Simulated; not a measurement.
# Cl on Ru(0001): change of the work function, part 2 of 4

How does Cl on the fcc site change the work function of Ru(0001) as the layer fills?

Plane-wave DFT, PBE, built-in PAW.

So far, work function, upper face (eV): step 2 (the clean slab) 5.05.

### 3. The covered slab, k-mesh 4×4×1, coverage 0.111 ML

System of this step: Cl/Ru(0001). The cell holds 37 atoms: 36 Ru and 1 Cl. Cell: a = 8.100 Å, b = 8.100 Å, c = 26.405 Å, α = 90.0°, β = 90.0°, γ = 60.0°. Vacuum lies along c.

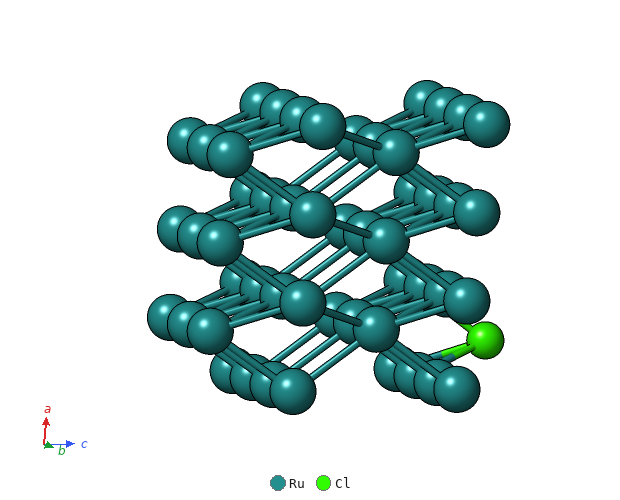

The cell of this step (ruthenium teal, chlorine green). Bonds to atoms that aren't drawn are left out. Some periodic images of atoms are drawn too.

The clean slab as it ended is repeated in the plane and the adsorbate is set on one face; the cell's size fixes the coverage, and the k-mesh shrinks with it to keep the sampling density about even. Adsorbate and upper layers relax, since the dipole depends on the height.

File input.yaml:

```yaml
crystal:
  lattice:
    - [8.1, 0.0, 0.0]
    - [4.05, 7.0148057706, 0.0]
    - [0.0, 0.0, 26.404907847]
  atoms:
    - { symbol: Ru, position: [0.2222222222, 0.2222222222, 0.3408457266] }
    - { symbol: Ru, position: [0.0, 0.0, 0.4218306712] }
    - { symbol: Ru, position: [0.2222222222, 0.2222222222, 0.5035499017] }
    - { symbol: Ru, position: [0.0, 0.0, 0.5825169829] }
    - { symbol: Ru, position: [0.2222222222, 0.5555555556, 0.3408457266] }
    - { symbol: Ru, position: [0.0, 0.3333333333, 0.4218306712] }
    - { symbol: Ru, position: [0.2222222222, 0.5555555556, 0.5035499017] }
    - { symbol: Ru, position: [0.0, 0.3333333333, 0.5825169829] }
    - { symbol: Ru, position: [0.2222222222, 0.8888888889, 0.3408457266] }
    - { symbol: Ru, position: [0.0, 0.6666666667, 0.4218306712] }
    - { symbol: Ru, position: [0.2222222222, 0.8888888889, 0.5035499017] }
    - { symbol: Ru, position: [0.0, 0.6666666667, 0.5825169829] }
    - { symbol: Ru, position: [0.5555555556, 0.2222222222, 0.3408457266] }
    - { symbol: Ru, position: [0.3333333333, 0.0, 0.4218306712] }
    - { symbol: Ru, position: [0.5555555556, 0.2222222222, 0.5035499017] }
    - { symbol: Ru, position: [0.3333333333, 0.0, 0.5825169829] }
    - { symbol: Ru, position: [0.5555555556, 0.5555555556, 0.3408457266] }
    - { symbol: Ru, position: [0.3333333333, 0.3333333333, 0.4218306712] }
    - { symbol: Ru, position: [0.5555555556, 0.5555555556, 0.5035499017] }
    - { symbol: Ru, position: [0.3333333333, 0.3333333333, 0.5825169829] }
    - { symbol: Ru, position: [0.5555555556, 0.8888888889, 0.3408457266] }
    - { symbol: Ru, position: [0.3333333333, 0.6666666667, 0.4218306712] }
    - { symbol: Ru, position: [0.5555555556, 0.8888888889, 0.5035499017] }
    - { symbol: Ru, position: [0.3333333333, 0.6666666667, 0.5825169829] }
    - { symbol: Ru, position: [0.8888888889, 0.2222222222, 0.3408457266] }
    - { symbol: Ru, position: [0.6666666667, 0.0, 0.4218306712] }
    - { symbol: Ru, position: [0.8888888889, 0.2222222222, 0.5035499017] }
    - { symbol: Ru, position: [0.6666666667, 0.0, 0.5825169829] }
    - { symbol: Ru, position: [0.8888888889, 0.5555555556, 0.3408457266] }
    - { symbol: Ru, position: [0.6666666667, 0.3333333333, 0.4218306712] }
    - { symbol: Ru, position: [0.8888888889, 0.5555555556, 0.5035499017] }
    - { symbol: Ru, position: [0.6666666667, 0.3333333333, 0.5825169829] }
    - { symbol: Ru, position: [0.8888888889, 0.8888888889, 0.3408457266] }
    - { symbol: Ru, position: [0.6666666667, 0.6666666667, 0.4218306712] }
    - { symbol: Ru, position: [0.8888888889, 0.8888888889, 0.5035499017] }
    - { symbol: Ru, position: [0.6666666667, 0.6666666667, 0.5825169829] }
    - { symbol: Cl, position: [0.1111111111, 0.1111111111, 0.6591542734] }
kpoints:
  mp_grid: { grid: [4, 4, 1] }
hamiltonian:
  xc: pbe
scf:
  occupations: { method: fermi_dirac, width: 0.1 }
  convergence: { dr2_threshold: 1.0e-08 }
efield:
  axis: 3
  dipole_correction: true
  ramp_position: 0.97
  ramp_width: 0.06
relax:
  f_tol: 0.02
  max_steps: 60
  constraints:
    - { sites: [0, 1, 4, 5, 8, 9, 12, 13, 16, 17, 20, 21, 24, 25, 28, 29, 32, 33] }
output:
  write_potential: true
  write_density: true
  volumetric_format: npy
```

Run with:

```
dft run input.yaml --threads 4 --pin off --max-ram 16384MiB --backend cpu --events-out ev --progress --plain --runs-dir out
```

Numbers of over 12 decimals in the logs are rounded to 6 here.

Log:

```text
[...]
Crystal: 37 atoms, lattice volume = 1500.325 Å³
Basis set: ecut = 420 eV, 29315 PW (Γ), exchange–correlation on 120×120×360 points (8 copies of the dense FFT grid, shifted against one another)
Bands: 350, of which v1, the nominal top of the filled ones, is band 292 counted from 1 (291 counted from 0)
Symmetry: 6 space group operations
[...]
k-points: 4 of 16 (time reversal used)
[...]
SCF iter   1: F=—  HF=-212696.405461 eV  |F-HF|=—  |Δ(HF+E_count)|=         —  Δρ=8.88e-3  dr2=6.26e0  ethr=1.77e-3  p=0.064 e·Å  D=7.71e-3 V/Å  ΔV_dip=-0.20 eV  dr2_dipole=1.40e-1  V_vac-E_F(+/−)=4.52/4.73 eV  ⟨swp⟩=7.5  Hψ=5640  notcnv=0  defer=3
[...]
SCF iter  10: F=-212696.274917 eV  HF=-212696.274917 eV  |F-HF|=5.74e-8  |Δ(HF+E_count)|=   7.45e-8  Δρ=6.21e-7  dr2=9.16e-9  ethr=1.72e-12  p=0.021 e·Å  D=2.52e-3 V/Å  ΔV_dip=-0.07 eV  dr2_dipole=1.85e-9  V_vac-E_F(+/−)=4.99/5.06 eV  ⟨swp⟩=7.5  Hψ=11149  notcnv=0
SCF 1 converged in 10 iterations: F = -212696.274917 eV  dr2 = 9.16e-9
[...]
relax step   1: F+E_penalty+E_count = -212696.27491716 eV  Δ(F+E_penalty+E_count) = +0.000e0 eV  max|allowed force component| = 5.541e-1 eV/Å  Δτ_max = 0.0000 Å  (10 SCF iters, accepted)
[...]
SCF iter   9: F=-212696.326122 eV  HF=-212696.326122 eV  |F-HF|=2.86e-8  |Δ(HF+E_count)|=   6.95e-8  Δρ=3.71e-7  dr2=2.38e-9  ethr=1.72e-12  p=0.033 e·Å  D=4.04e-3 V/Å  ΔV_dip=-0.11 eV  dr2_dipole=4.26e-11  V_vac-E_F(+/−)=4.96/5.06 eV  ⟨swp⟩=10.0  Hψ=9659  notcnv=0
SCF 2 converged in 9 iterations: F = -212696.326122 eV  dr2 = 2.38e-9
relax step   2: F+E_penalty+E_count = -212696.32612206 eV  Δ(F+E_penalty+E_count) = -5.120e-2 eV  max|allowed force component| = 1.902e-1 eV/Å  Δτ_max = 0.0610 Å  (9 SCF iters, accepted)
SCF iter   1: F=—  HF=-212696.331711 eV  |F-HF|=—  |Δ(HF+E_count)|=         —  Δρ=5.48e-4  dr2=1.14e-2  ethr=8.53e-6  p=0.033 e·Å  D=4.04e-3 V/Å  ΔV_dip=-0.11 eV  dr2_dipole=6.41e-4  V_vac-E_F(+/−)=4.96/5.06 eV  ⟨swp⟩=3.0  Hψ=2629  notcnv=0  defer=3
[...]
SCF iter   8: F=-212696.332097 eV  HF=-212696.332096 eV  |F-HF|=3.89e-8  |Δ(HF+E_count)|=   8.00e-8  Δρ=5.30e-7  dr2=7.89e-9  ethr=1.72e-12  p=0.042 e·Å  D=5.06e-3 V/Å  ΔV_dip=-0.13 eV  dr2_dipole=1.13e-10  V_vac-E_F(+/−)=4.93/5.07 eV  ⟨swp⟩=10.5  Hψ=10313  notcnv=0
SCF 3 converged in 8 iterations: F = -212696.332097 eV  dr2 = 7.89e-9
relax step   3: F+E_penalty+E_count = -212696.33209652 eV  Δ(F+E_penalty+E_count) = -5.974e-3 eV  max|allowed force component| = 3.214e-2 eV/Å  Δτ_max = 0.0190 Å  (8 SCF iters, accepted)
SCF iter   1: F=—  HF=-212696.330757 eV  |F-HF|=—  |Δ(HF+E_count)|=         —  Δρ=1.66e-4  dr2=2.06e-3  ethr=1.19e-6  p=0.042 e·Å  D=5.06e-3 V/Å  ΔV_dip=-0.13 eV  dr2_dipole=5.12e-4  V_vac-E_F(+/−)=4.93/5.07 eV  ⟨swp⟩=2.0  Hψ=2266  notcnv=0  defer=3
[...]
SCF iter   6: F=-212696.332258 eV  HF=-212696.332258 eV  |F-HF|=6.73e-8  |Δ(HF+E_count)|=   3.22e-7  Δρ=5.01e-7  dr2=3.15e-9  ethr=1.72e-12  p=0.042 e·Å  D=5.12e-3 V/Å  ΔV_dip=-0.14 eV  dr2_dipole=1.36e-11  V_vac-E_F(+/−)=4.93/5.07 eV  ⟨swp⟩=10.2  Hψ=10210  notcnv=0
SCF 4 converged in 6 iterations: F = -212696.332258 eV  dr2 = 3.15e-9
relax step   4: F+E_penalty+E_count = -212696.33225809 eV  Δ(F+E_penalty+E_count) = -1.616e-4 eV  max|allowed force component| = 3.738e-3 eV/Å  Δτ_max = 0.0030 Å  (6 SCF iters, accepted)
NSCF: frozen V_eff on 4 k-points
[...]
WARN: The output density's exchange-correlation potential varies sharply where the density is thin. Do not read a vacuum level from v_tot or v_xc, or from such a field of the output density. On a cell that repeats whose density bears no net charge and no dipole along the vacuum's axis use v_es (v_loc + v_h of the components); under efield.dipole_correction with no amplitude use v_es + v_field, which holds any externa [...]
SCF converged after 6 iterations
Free energy (F): -212696.332258 eV
[...]
Internal energy: -212694.933486 eV  (E = F + TS)
E sigma→0 (E₀):  -212695.632872 eV
Entropy (-TS):   -1.398772 eV (-37.805 meV/atom)
Fermi energy:    4.497521 eV
Dipole field:    D = 0.005118 V/Å  (p = 0.042432 e·Å, saw-weighted, corrected)
Work function:   Φ+ = 4.9312 eV   Φ− = 5.0663 eV
[...]
--- Forces (eV/Å), atoms counted from 1 ---
  atom   1  Ru    -0.01328782    -0.00767173     0.46038460
  atom   2  Ru    -0.04885836    -0.02820839    -0.40965799
  atom   3  Ru     0.00153349     0.00088536     0.00156414
  atom   4  Ru    -0.00174560    -0.00100782     0.00201478
  atom   5  Ru    -0.04500432     0.02598326     0.48105706
  atom   6  Ru    -0.00000000     0.05641678    -0.40965799
  atom   7  Ru     0.00036291    -0.00020952     0.00268815
  atom   8  Ru    -0.00000000     0.00201564     0.00201478
  atom   9  Ru     0.00000000     0.01534345     0.46038460
  atom  10  Ru     0.01037858    -0.00599208    -0.53903662
  atom  11  Ru     0.00000000    -0.00177072     0.00156414
  atom  12  Ru     0.00060265    -0.00034794     0.00373846
  atom  13  Ru     0.00000000    -0.05196651     0.48105706
  atom  14  Ru     0.04885836    -0.02820839    -0.40965799
  atom  15  Ru     0.00000000     0.00041905     0.00268815
  atom  16  Ru     0.00174560    -0.00100782     0.00201478
  atom  17  Ru     0.04500432     0.02598326     0.48105706
  atom  18  Ru    -0.01770840    -0.01022395    -0.46573681
  atom  19  Ru    -0.00036291    -0.00020952     0.00268815
  atom  20  Ru    -0.00005772    -0.00003333    -0.00122689
  atom  21  Ru     0.00725711    -0.00418990     0.46708305
  atom  22  Ru    -0.00000000     0.02044790    -0.46573681
  atom  23  Ru     0.00053345    -0.00030798    -0.00300748
  atom  24  Ru     0.00000000     0.00006665    -0.00122689
  atom  25  Ru     0.01328782    -0.00767173     0.46038460
  atom  26  Ru    -0.00000000     0.01198415    -0.53903662
  atom  27  Ru    -0.00153349     0.00088536     0.00156414
  atom  28  Ru    -0.00000000     0.00069588     0.00373846
  atom  29  Ru     0.00000000     0.00837979     0.46708305
  atom  30  Ru     0.01770840    -0.01022395    -0.46573681
  atom  31  Ru     0.00000000     0.00061597    -0.00300748
  atom  32  Ru     0.00005772    -0.00003333    -0.00122689
  atom  33  Ru    -0.00725711    -0.00418990     0.46708305
  atom  34  Ru    -0.01037858    -0.00599208    -0.53903662
  atom  35  Ru    -0.00053345    -0.00030798    -0.00300748
  atom  36  Ru    -0.00060265    -0.00034794     0.00373846
  atom  37  Cl     0.00000000    -0.00000000     0.00045148
  max |Σ_I F_I| component: 4.48e-5 eV/Å
--- Band table (eV) ---
  k-point 0: bands = [... 288 lower, 4.7700, 4.7700, 4.7883, 4.8096, 4.8096, 4.8176, 4.8480, 4.8715, ... 54 higher]
  k-point 1: bands = [... 288 lower, 4.4371, 4.4395, 4.5049, 4.5217, 4.5869, 4.5936, 4.6419, 4.6625, ... 54 higher]
  k-point 2: bands = [... 288 lower, 4.2293, 4.2827, 4.3742, 4.4880, 4.5045, 4.5895, 4.6505, 4.7061, ... 54 higher]
  k-point 3: bands = [... 288 lower, 4.2352, 4.3269, 4.3341, 4.3511, 4.4886, 4.5302, 4.5501, 4.6077, ... 54 higher]
--- Relaxed structure (4 steps of the walk, 4 accepted, 0 SCFs on fresh bases) ---
  F+E_penalty+E_count = -212696.33225809 eV   max|allowed force component| = 3.738e-3 eV/Å
  atoms:
    - { symbol: Ru, position: [0.222222, 0.222222, 0.3408457266] }
    - { symbol: Ru, position: [1.1111101403313755e-11, 1.1111101403313757e-11, 0.4218306712] }
    - { symbol: Ru, position: [0.222321, 0.222321, 0.503305] }
    - { symbol: Ru, position: [-0.000726246, -0.000726246, 0.583103] }
    - { symbol: Ru, position: [0.222222, 0.555556, 0.3408457266] }
    - { symbol: Ru, position: [1.1111112030448567e-11, 0.333333, 0.4218306712] }
    - { symbol: Ru, position: [0.221803, 0.555765, 0.503442] }
    - { symbol: Ru, position: [-0.000726246, 0.334786, 0.583103] }
    - { symbol: Ru, position: [0.222222, 0.888889, 0.3408457266] }
    - { symbol: Ru, position: [-2.2222224060897133e-11, 0.666667, 0.4218306712] }
    - { symbol: Ru, position: [0.222321, 0.888690, 0.503305] }
    - { symbol: Ru, position: [0.000441678, 0.666446, 0.582191] }
    - { symbol: Ru, position: [0.555556, 0.222222, 0.3408457266] }
    - { symbol: Ru, position: [0.333333, 1.1111101403313757e-11, 0.4218306712] }
    - { symbol: Ru, position: [0.555765, 0.221803, 0.503442] }
    - { symbol: Ru, position: [0.334786, -0.000726246, 0.583103] }
    - { symbol: Ru, position: [0.555556, 0.555556, 0.3408457266] }
    - { symbol: Ru, position: [0.333333, 0.333333, 0.4218306712] }
    - { symbol: Ru, position: [0.555765, 0.555765, 0.503442] }
    - { symbol: Ru, position: [0.335588, 0.335588, 0.582153] }
    - { symbol: Ru, position: [0.555556, 0.888889, 0.3408457266] }
    - { symbol: Ru, position: [0.333333, 0.666667, 0.4218306712] }
    - { symbol: Ru, position: [0.556032, 0.888651, 0.503722] }
    - { symbol: Ru, position: [0.335588, 0.662158, 0.582153] }
    - { symbol: Ru, position: [0.888889, 0.222222, 0.3408457266] }
    - { symbol: Ru, position: [0.666667, -2.2222234688031943e-11, 0.4218306712] }
    - { symbol: Ru, position: [0.888690, 0.222321, 0.503305] }
    - { symbol: Ru, position: [0.666446, 0.000441678, 0.582191] }
    - { symbol: Ru, position: [0.888889, 0.555556, 0.3408457266] }
    - { symbol: Ru, position: [0.666667, 0.333333, 0.4218306712] }
    - { symbol: Ru, position: [0.888651, 0.556032, 0.503722] }
    - { symbol: Ru, position: [0.662158, 0.335588, 0.582153] }
    - { symbol: Ru, position: [0.888889, 0.888889, 0.3408457266] }
    - { symbol: Ru, position: [0.666667, 0.666667, 0.4218306712] }
    - { symbol: Ru, position: [0.888651, 0.888651, 0.503722] }
    - { symbol: Ru, position: [0.666446, 0.666446, 0.582191] }
    - { symbol: Cl, position: [0.111111, 0.111111, 0.656046] }
```

It took 8.3 min on 4 threads of Arm Neoverse V1, shared host; peak memory 8.8 GiB; 24 min of CPU time.

This run has no spin polarisation although its electron count is odd.

Step by step:

```tsv
step	energy less that of the first step (eV)	largest force component (eV/Å)
1	0.0000	0.5541
2	-0.0512	0.1902
3	-0.0572	0.0321
4	-0.0573	0.0037
```

The run keeps the 6 symmetry operations that it works with, so distortions that break them were not tested.

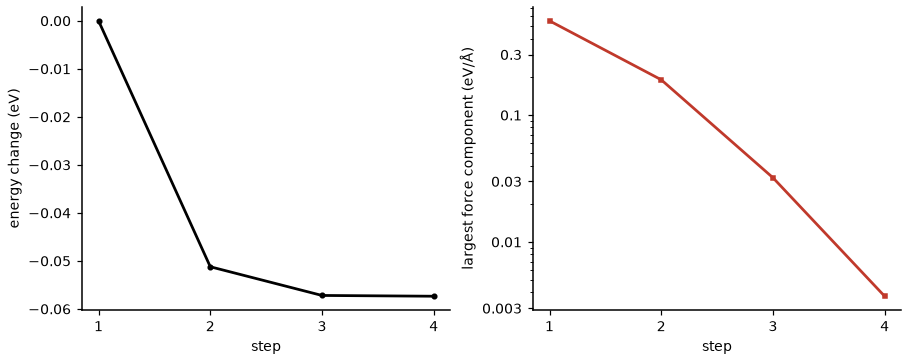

Energy and largest force along the relaxation.

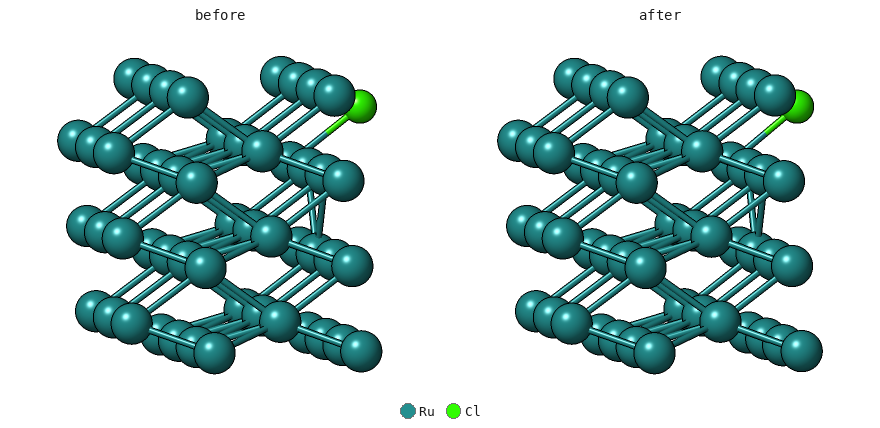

The structure before and after the relaxation, drawn at the same scale. Bonds to atoms that aren't drawn are left out.

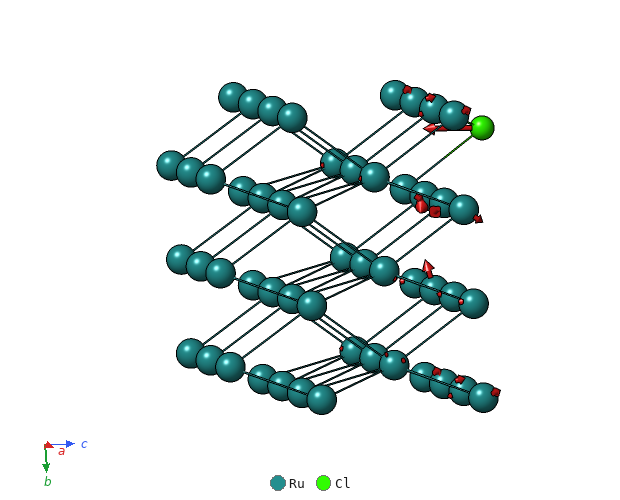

Displacements in the relaxation, exaggerated; the longest in the cell stands for 0.08 Å. Bonds to atoms that aren't drawn are left out. Some periodic images of atoms are drawn too.

The atoms that moved most (Å):

```tsv
atom	dx	dy	dz	length
Cl37	0.000	0.000	-0.082	0.082
Ru24	0.000	-0.032	-0.010	0.033
Ru32	-0.027	0.016	-0.010	0.033
Ru20	0.027	0.016	-0.010	0.033
Ru4	-0.009	-0.005	0.015	0.019
Ru16	0.009	-0.005	0.015	0.019
Ru8	0.000	0.010	0.015	0.019
Ru36	-0.003	-0.002	-0.009	0.009
```

The relaxed structure:

```cif
data_structure
_symmetry_space_group_name_H-M 'P 1'
_symmetry_Int_Tables_number 1
_cell_length_a 8.1000
_cell_length_b 8.1000
_cell_length_c 26.4049
_cell_angle_alpha 90.000
_cell_angle_beta 90.000
_cell_angle_gamma 60.000
_cell_volume 1500.32
loop_
_atom_site_label
_atom_site_type_symbol
_atom_site_fract_x
_atom_site_fract_y
_atom_site_fract_z
_atom_site_occupancy
Ru1 Ru 0.22222 0.22222 0.34085 1
Ru2 Ru 0.00000 0.00000 0.42183 1
Ru3 Ru 0.22232 0.22232 0.50330 1
Ru4 Ru 0.99927 0.99927 0.58310 1
Ru5 Ru 0.22222 0.55556 0.34085 1
Ru6 Ru 0.00000 0.33333 0.42183 1
Ru7 Ru 0.22180 0.55577 0.50344 1
Ru8 Ru 0.99927 0.33479 0.58310 1
Ru9 Ru 0.22222 0.88889 0.34085 1
Ru10 Ru 0.00000 0.66667 0.42183 1
Ru11 Ru 0.22232 0.88869 0.50330 1
Ru12 Ru 0.00044 0.66645 0.58219 1
Ru13 Ru 0.55556 0.22222 0.34085 1
Ru14 Ru 0.33333 0.00000 0.42183 1
Ru15 Ru 0.55577 0.22180 0.50344 1
Ru16 Ru 0.33479 0.99927 0.58310 1
Ru17 Ru 0.55556 0.55556 0.34085 1
Ru18 Ru 0.33333 0.33333 0.42183 1
Ru19 Ru 0.55577 0.55577 0.50344 1
Ru20 Ru 0.33559 0.33559 0.58215 1
Ru21 Ru 0.55556 0.88889 0.34085 1
Ru22 Ru 0.33333 0.66667 0.42183 1
Ru23 Ru 0.55603 0.88865 0.50372 1
Ru24 Ru 0.33559 0.66216 0.58215 1
Ru25 Ru 0.88889 0.22222 0.34085 1
Ru26 Ru 0.66667 0.00000 0.42183 1
Ru27 Ru 0.88869 0.22232 0.50330 1
Ru28 Ru 0.66645 0.00044 0.58219 1
Ru29 Ru 0.88889 0.55556 0.34085 1
Ru30 Ru 0.66667 0.33333 0.42183 1
Ru31 Ru 0.88865 0.55603 0.50372 1
Ru32 Ru 0.66216 0.33559 0.58215 1
Ru33 Ru 0.88889 0.88889 0.34085 1
Ru34 Ru 0.66667 0.66667 0.42183 1
Ru35 Ru 0.88865 0.88865 0.50372 1
Ru36 Ru 0.66645 0.66645 0.58219 1
Cl37 Cl 0.11111 0.11111 0.65605 1
```

Numbers from this step:

```
energy at zero smearing        : -212695.6329 eV
work function, upper face      : 4.931 eV
work function, lower face      : 5.066 eV
dipole along the normal        : 0.04243 e·Å
step between the vacuum levels : -0.1351 eV
```

Running mean over 2.138 Å of the planar mean; the ramp of the sawtooth is left out. Table of electron's electrostatic potential energy less the Fermi level by z:

```tsv
z (Å)	electron's electrostatic potential energy less the Fermi level (eV)
4	5.07
6	4.98
8	-6.26
10	-14.7
12	-14.7
14	-15.4
16	-11.8
18	3.75
20	4.93
22	4.93
```

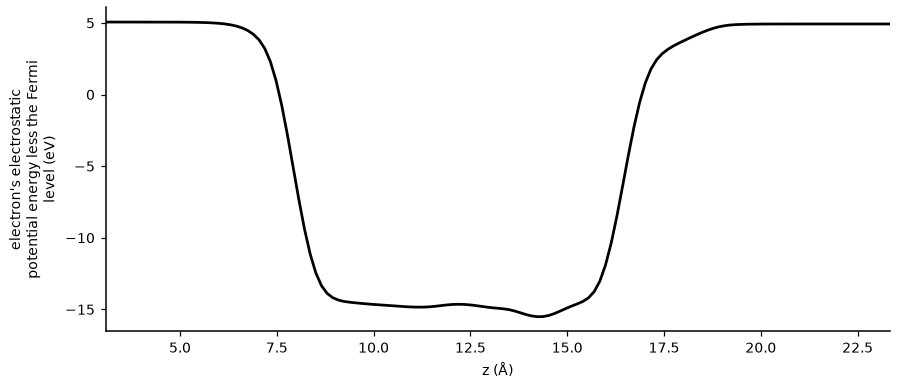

Electron's electrostatic potential energy less the Fermi level against z.

The relaxation took 4 steps and lowered the energy by 0.057 eV; the largest force on the free atoms ends at 0.0037 eV/Å.

The covered face has 4.93 eV, -0.11 eV against the clean one; the bare back face has moved by -0.01 eV, a measure of how thin the slab is.

[end of part 2 of 4]

[Logs are printed without paths, hosts, clocks, repeated set-up lines and the standing remarks that a program may print on its own settings, such as how far it seeks lower states.]

[Hosts, paths, dates, database ids (printed as entryN), source tags and the programs' standing remarks are cut or masked in the printed files.]

[Maps of the electrostatic potential energy from the program leave out the sawtooth potential of an applied field or a dipole correction, so their vacuum need not be flat; planar profiles and work functions include it.]
